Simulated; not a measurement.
# GaSb (model cell, started as rocksalt type): phonons and vibrational spectra, part 2 of 2

Aim: the phonons of GaSb (model cell, started as rocksalt type) at a cell relaxed beforehand at this level. After the zone centre comes a 4×4×4 q mesh on a 12×12×12 k mesh.

DFT LDA, scalar-relativistic, plane waves, PAW.

So far. Step 2 (Zone-centre response): Before it was imposed, the acoustic sum rule was missed by 1.5e-6 eV/Å². Small misses are needed for a sound result but don't prove that mesh and cutoff are converged. The lowest optical mode is real, 121 cm⁻¹.

The structure was built from a prototype and need not be the compound's stable phase.

### 3. Phonons on a q mesh (continued)

The partial phonon density of states has structure finer than the step of the table below, so its rows give means over 10 cm⁻¹, whole bins alone (the curve runs from -21.1 to 167 cm⁻¹). Peaks (cm⁻¹: height): Ga 51.1: 0.0177, 131.5: 0.0877; Sb 38.1: 0.0227, 64.1: 0.0419, 91.3: 0.0341, 132.7: 0.0349.

Phonopy on the run's constants, 17x17x17 mesh, Gaussian sigma 2.0 cm-1. Interpolated from a 4×4×4 q mesh. Partial phonon density of states against wavenumber; means over each step; values in 1/cm⁻¹/cell:

```
wavenumber (cm⁻¹)       Ga       Sb
              -10   2.2e-4   3.4e-4
                0   1.9e-4   3.3e-4
               10  0.00169  0.00284
               20  0.00464  0.00780
               30  0.00735   0.0134
               40   0.0105   0.0203
               50   0.0157   0.0305
               60   0.0123   0.0377
               70  0.00930   0.0332
               80  0.00804   0.0244
               90  0.00912   0.0309
              100  0.00939   0.0158
              110   0.0251  0.00653
              120   0.0587   0.0156
              130   0.0787   0.0278
              140   0.0371   0.0212
              150   0.0119   0.0112
              160   1.1e-4   1.2e-4
```

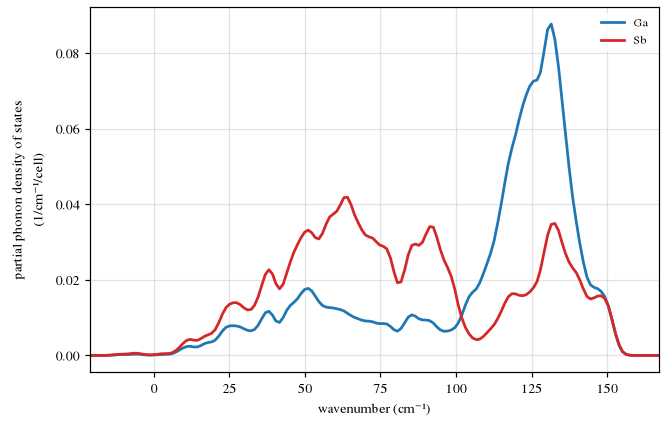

Partial phonon density of states against wavenumber.

Second derivatives of the energy by pair, one row for each kind of neighbour of each atom listed. Each entry sums the pair over the periodic images of the supercell that the q mesh stands for, and in a polar crystal it holds the long-range dipole part too. Force constants by pair, by row:

```
atom  neighbour  distance (Å)  third of the trace (eV/Å²)  along the pair's line (eV/Å²)
 Ga1     itself             0                       3.289                              –
 Ga1         Sb         2.823                     -0.3095                         -1.327
 Ga1         Ga         3.992                     -0.0674                        -0.1946
 Ga1         Sb         4.889                      0.0221                         0.0595
 Ga1         Ga         5.645                     -0.0804                        -0.2947
 Ga1         Sb         6.312                     -0.0184                        -0.0209
 Ga1         Ga         6.914                     -0.0048                        -0.0129
 Sb2     itself             0                       3.624                              –
 Sb2         Ga         2.823                     -0.3095                         -1.327
 Sb2         Sb         3.992                     -0.2074                        -0.6084
 Sb2         Ga         4.889                      0.0221                         0.0595
 Sb2         Sb         5.645                      0.0479                         0.1367
 Sb2         Ga         6.312                     -0.0184                        -0.0209
 Sb2         Sb         6.914                      0.0081                         0.0134
```

Symmetry leaves 8 wavevectors to solve. The lowest mode among them, the acoustic zeros apart, lies at q = (0, -0.5, -0.5) and is real, 14.2 cm⁻¹. Between them the interpolated path dips to 11i cm⁻¹.

### 4. Another isotope, element Ga, natural mass 69.723 amu

An isotope changes the mass and not the force constants, so no new electronic calculation is needed; the shifts show which modes move this element.

The same force constants with the mass of Ga changed from 69.723 to 70.925 u (phonopy, no LO-TO term). Both lists are sorted by frequency; levels can cross, so a row need not hold one and the same mode. Modes under 3 cm⁻¹ are left out. Isotope shifts, by row:

```
          q  rank  natural mass (cm⁻¹)  changed mass (cm⁻¹)
      0 0 0     4                121.2                120.5
      0 0 0     5                121.2                120.5
      0 0 0     6                121.2                120.5
   0 0 0.25     1                41.84                 41.8
   0 0 0.25     2                41.84                 41.8
   0 0 0.25     3                82.67                82.54
   0 0 0.25     4                  100                99.27
   0 0 0.25     5                  100                99.27
   0 0 0.25     6                115.9                115.1
   0 0 -0.5     1                78.83                78.83
   0 0 -0.5     2                78.83                78.83
   0 0 -0.5     3                108.9                108.9
   0 0 -0.5     4                113.6                112.6
   0 0 -0.5     5                113.6                112.6
   0 0 -0.5     6                138.3                137.2
0 0.25 0.25     1                18.02                17.95
0 0.25 0.25     2                18.02                17.95
0 0.25 0.25     3                82.82                82.82
0 0.25 0.25     4                  125                  124
0 0.25 0.25     5                131.5                130.9
0 0.25 0.25     6                131.5                130.9
```

A mode of this element alone would shift by -0.85 %. The highest zone-centre frequency without the field goes from 121.2 to 120.5 cm⁻¹ (-0.5 %). The product of the frequency ratios over all optical modes at Γ is 0.984; the product rule, (m/m′)^(3k/2) (M′/M)^(3/2) with k = 1 such atoms and M the mass of the cell, gives 0.984.

### 5. Isotope substitution, element Sb, natural mass 121.76 amu

The same for Sb, from 121.76 to 122.90 u.

A mode of this element alone would shift by -0.47 %. The highest zone-centre frequency without the field goes from 121.2 to 121.0 cm⁻¹ (-0.2 %). The product of the frequency ratios over all optical modes at Γ is 0.995; the product rule, (m/m′)^(3k/2) (M′/M)^(3/2) with k = 1 such atoms and M the mass of the cell, gives 0.995.

### 6. Outcome

- space group (within 0.01 Å): Fm-3m
- volume per atom: 22.5 Å³
- electronic character: no gap on this mesh
- highest optical mode at the zone centre (no LO-TO term): 121 cm⁻¹
- lowest optical zone-centre mode: 121 cm⁻¹
- lowest mode on the q mesh (acoustic modes at Γ apart): 14.2 cm⁻¹
- highest frequency on the path or at a solved wavevector: 153 cm⁻¹
- imaginary modes on the 4×4×4 q mesh: none

In words: No mode is imaginary at the 8 irreducible wavevectors solved, but between them the interpolated path dips to 10.9i cm⁻¹, so stability is not settled. The optical modes at Γ form one degenerate level at 121 cm⁻¹. With no gap, or one that is small against the smearing, the frequencies hang on the k mesh and the smearing, most of all near Kohn anomalies. Spin-orbit coupling is left out, which can matter for the heavy elements here. The starting cell was built on a prototype and not taken from a measurement, so the phase need not exist. These are harmonic frequencies at zero temperature: anharmonic shifts, linewidths and thermal expansion are left out.

Run time: 2.1 min on 4 threads of AMD EPYC 9R45 (Zen 5), shared host (DFPT phonons, LDA, GaSb, 2 atoms, k-mesh 12×12×12, cutoff 420 eV, q-mesh 4×4×4).

[Logs are printed without paths, hosts, clocks, repeated set-up lines and the standing remarks that a program may print on its own settings, such as how far it seeks lower states.]

[Hosts, paths, dates, database ids (printed as entryN), source tags and the programs' standing remarks are cut or masked in the printed files.]
